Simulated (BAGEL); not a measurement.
# C3H2F4 (2,3,3,3-tetrafluoropropene): a chain of runs

Wanted: the energy (HF/def2-SV(P)), then the energy (NEVPT2(2,2)/def2-SV(P)) of C3H2F4 (2,3,3,3-tetrafluoropropene). 

Program for the calculation: BAGEL 1.2.2.

1 further run of the same task is left out (set aside as unsound or not needed).

## (1) The system as given

C3H2F4: 9 atoms, total charge 0, spin state singlet. As SMILES, `C=C(F)C(F)(F)F`. The C1–H8 distance was set to 1.731 Å, away from the relaxed value. At this shape a bond of the SMILES string is far longer than usual.

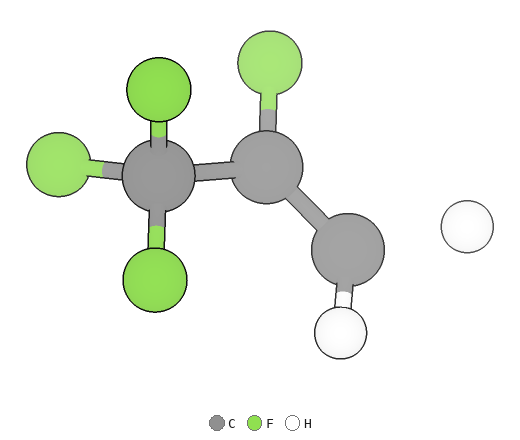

The structure, seen from a chosen angle (carbon grey, fluorine green, hydrogen white).

## (2) The energy at HF/def2-SV(P) (density fitting with svp-jkfit) (run 1)

input.json reads:

```json
{ "bagel": [

{
  "title": "molecule",
  "basis": "def2-sv_p_.json",
  "df_basis": "svp-jkfit",
  "angstrom": true,
  "geometry": [
    { "atom": "C", "xyz": [       0.144420,      -0.307846,       0.936553 ] },
    { "atom": "C", "xyz": [      -0.031580,       0.108654,      -0.298747 ] },
    { "atom": "F", "xyz": [      -0.222680,      -0.718746,      -1.323047 ] },
    { "atom": "C", "xyz": [      -0.047380,       1.543654,      -0.752247 ] },
    { "atom": "F", "xyz": [      -1.215780,       1.851154,      -1.321247 ] },
    { "atom": "F", "xyz": [       0.146420,       2.374054,       0.270553 ] },
    { "atom": "F", "xyz": [       0.908720,       1.768354,      -1.656847 ] },
    { "atom": "H", "xyz": [       0.136100,      -1.999400,       1.302000 ] },
    { "atom": "H", "xyz": [       0.295320,       0.408654,       1.729753 ] }
  ]
},

{
  "title": "hf",
  "charge": 0
},

{
  "title": "print",
  "file": "orbitals.molden",
  "orbitals": true
}

]}
```

The basis set def2-SV(P) is read from a file made from the Basis Set Exchange's data (not shown).

Command:

```sh
$ BAGEL_NUM_THREADS=1 BAGEL input.json > input.out
```

The log of the run:

```text
* using 1 threads per process

  ===============================================================
  ===============================================================

  *** Geometry ***

  { "atom" : "C", "xyz" : [      0.272914,     -0.581745,      1.769829 ] },
  { "atom" : "C", "xyz" : [     -0.059678,      0.205326,     -0.564550 ] },
  { "atom" : "F", "xyz" : [     -0.420804,     -1.358233,     -2.500196 ] },
  { "atom" : "C", "xyz" : [     -0.089535,      2.917083,     -1.421541 ] },
  { "atom" : "F", "xyz" : [     -2.297491,      3.498174,     -2.496795 ] },
  { "atom" : "F", "xyz" : [      0.276694,      4.486312,      0.511271 ] },
  { "atom" : "F", "xyz" : [      1.717232,      3.341705,     -3.130987 ] },
  { "atom" : "H", "xyz" : [      0.257192,     -3.778318,      2.460423 ] },
  { "atom" : "H", "xyz" : [      0.558074,      0.772244,      3.268759 ] },

  Number of auxiliary basis functions:      569

  Since a DF basis is specified, we compute 2- and 3-index integrals:
    o Being stored without compression. Storage requirement is 0.047 GB

  Number of basis functions:      102
  Number of electrons      :       56

    * METHOD: MOLECULE                             0.37

  *** RHF ***

  === Nuclear Repulsion ===
   331.9113111603

      * DIIS with orbital gradients will be used.

  === RHF iteration (def2-sv_p_.json) ===
      0       -511.64322432          0.02022282           0.13
      1       -511.86294849          0.01323006           0.13
      2       -511.97075532          0.00144463           0.13
      3       -511.97328822          0.00043580           0.13
      4       -511.97347002          0.00008911           0.13
      5       -511.97348417          0.00002950           0.12
      6       -511.97348541          0.00001232           0.13
      7       -511.97348559          0.00000288           0.12
      8       -511.97348560          0.00000119           0.13
      9       -511.97348560          0.00000037           0.12
     10       -511.97348560          0.00000012           0.13
     11       -511.97348560          0.00000004           0.13
     12       -511.97348560          0.00000002           0.13
     13       -511.97348560          0.00000001           0.13
    * SCF iteration converged.

    * Permanent dipole moment:
           (   -0.118322,     0.380608,    -0.851484) a.u.

    * METHOD: HF                                   2.03

    * METHOD: PRINT                                0.03

  ===============================================================
```

It took 2.5 s on 1 thread of Arm Neoverse V1, shared host; peak memory 0.17 GiB.

## (3) A single-point energy at NEVPT2(2,2)/def2-SV(P) (density fitting with svp-jkfit) (run 2)

nevpt2.json reads:

```json
{ "bagel" : [

{
  "title" : "molecule",
  "basis" : "def2-sv_p_.json",
  "df_basis" : "svp-jkfit",
  "angstrom" : true,
  "geometry" : [
    { "atom" : "C", "xyz" : [    0.144420,   -0.307846,    0.936553 ] },
    { "atom" : "C", "xyz" : [   -0.031580,    0.108654,   -0.298747 ] },
    { "atom" : "F", "xyz" : [   -0.222680,   -0.718746,   -1.323047 ] },
    { "atom" : "C", "xyz" : [   -0.047380,    1.543654,   -0.752247 ] },
    { "atom" : "F", "xyz" : [   -1.215780,    1.851154,   -1.321247 ] },
    { "atom" : "F", "xyz" : [    0.146420,    2.374054,    0.270553 ] },
    { "atom" : "F", "xyz" : [    0.908720,    1.768354,   -1.656847 ] },
    { "atom" : "H", "xyz" : [    0.136100,   -1.999400,    1.302000 ] },
    { "atom" : "H", "xyz" : [    0.295320,    0.408654,    1.729753 ] }
  ]
},
{ "title" : "hf" },
{ "title" : "nevpt2", "nstate" : 1, "nact" : 2, "nclosed" : 27, "active" : [27, 29], "maxiter" : 200, "natocc" : true, "ncore" : 7 },
{ "title" : "print", "file" : "orbitals.molden", "orbitals" : true }

]}
```

The basis set def2-SV(P) is read from a file made from the Basis Set Exchange's data (not shown).

Command:

```sh
$ BAGEL_NUM_THREADS=1 BAGEL nevpt2.json > nevpt2.out
```

The log of the run:

```text
* using 1 threads per process

  ===============================================================
  ===============================================================

  *** Geometry ***

  { "atom" : "C", "xyz" : [      0.272914,     -0.581745,      1.769829 ] },
  { "atom" : "C", "xyz" : [     -0.059678,      0.205326,     -0.564550 ] },
  { "atom" : "F", "xyz" : [     -0.420804,     -1.358233,     -2.500196 ] },
  { "atom" : "C", "xyz" : [     -0.089535,      2.917083,     -1.421541 ] },
  { "atom" : "F", "xyz" : [     -2.297491,      3.498174,     -2.496795 ] },
  { "atom" : "F", "xyz" : [      0.276694,      4.486312,      0.511271 ] },
  { "atom" : "F", "xyz" : [      1.717232,      3.341705,     -3.130987 ] },
  { "atom" : "H", "xyz" : [      0.257192,     -3.778318,      2.460423 ] },
  { "atom" : "H", "xyz" : [      0.558074,      0.772244,      3.268759 ] },

  Number of auxiliary basis functions:      569

  Since a DF basis is specified, we compute 2- and 3-index integrals:
    o Being stored without compression. Storage requirement is 0.047 GB

  Number of basis functions:      102
  Number of electrons      :       56

    * METHOD: MOLECULE                             0.37

  *** RHF ***

  === Nuclear Repulsion ===
   331.9113111603

      * DIIS with orbital gradients will be used.

  === RHF iteration (def2-sv_p_.json) ===
      0       -511.64322432          0.02022282           0.13
      1       -511.86294849          0.01323006           0.13
      2       -511.97075532          0.00144463           0.13
      3       -511.97328822          0.00043580           0.13
      4       -511.97347002          0.00008911           0.13
      5       -511.97348417          0.00002950           0.13
      6       -511.97348541          0.00001232           0.13
      7       -511.97348559          0.00000288           0.12
      8       -511.97348560          0.00000119           0.12
      9       -511.97348560          0.00000037           0.13
     10       -511.97348560          0.00000012           0.12
     11       -511.97348560          0.00000004           0.13
     12       -511.97348560          0.00000002           0.12
     13       -511.97348560          0.00000001           0.13
    * SCF iteration converged.

    * Permanent dipole moment:
           (   -0.118322,     0.380608,    -0.851484) a.u.

    * METHOD: HF                                   2.01

    * freezing 7 orbitals
  ---------------------------
      CASSCF calculation
  ---------------------------

    ==== Active orbitals : =====
         Orbital 27
         Orbital 29
    ============================

    * nstate   :      1
    * nclosed  :     27
    * nact     :      2
    * nvirt    :     73
  === CASSCF iteration (def2-sv_p_.json) ===

    * Using the second-order algorithm

      0  0      -511.99197962     1.71e-03      0.03

      1  0      -512.01200117     8.53e-04      0.63

      2  0      -512.01403373     2.12e-04      0.66

      3  0      -512.01408062     3.29e-05      0.74

      4  0      -512.01408138     4.96e-06      0.71

      5  0      -512.01408140     8.80e-07      0.75

      6  0      -512.01408140     1.80e-07      0.67

      7  0      -512.01408140     3.94e-08      0.63

      8  0      -512.01408140     8.85e-09      0.58

    * Second-order optimization converged. *

     guess   0:   closed 1.                   open ..

  === FCI iteration ===

      0  0      -511.97174232     8.64e-02      0.00
      1  0      -512.01394143     4.30e-03      0.00
      2  0 *    -512.01408140     8.99e-16      0.00

     * ci vector, state   0, <S^2> = 0.0000
       2.     0.9712169662
       .2    -0.2381965670

  === DF-NEVPT2 calculation ===

    * 3-index integral transformation done
    * assembly done

      NEVPT2 correlation energy:   -1.0868080692      0.48

          (+0)     -1.0393008508
          (+0)'    -0.0135377916
          (+1)     -0.0072401805
          (+1)'    -0.0000000000
          (+2)     -0.0002183183
          (-1)     -0.0240399049
          (-1)'     0.0000000000
          (-2)     -0.0024710230

      NEVPT2 total energy:       -513.1008894660

    * METHOD: NEVPT2                               6.43

    * METHOD: PRINT                                0.03

  ===============================================================
```

Wall time 9 s (1 thread of Arm Neoverse V1, shared host); peak memory 0.17 GiB.

## (4) What came out

| quantity | value |
| --- | --- |
| run 1, HF/def2-SV(P): total energy | -511.97349 Eh |
| run 1, HF/def2-SV(P): dipole moment | 2.39 D |
| run 1, HF/def2-SV(P): HOMO energy | -11.68 eV |
| run 1, HF/def2-SV(P): LUMO energy | 1.86 eV |
| run 1, HF/def2-SV(P): HOMO–LUMO gap | 13.54 eV |
| run 2, NEVPT2(2,2)/def2-SV(P): total energy | -513.10089 Eh |
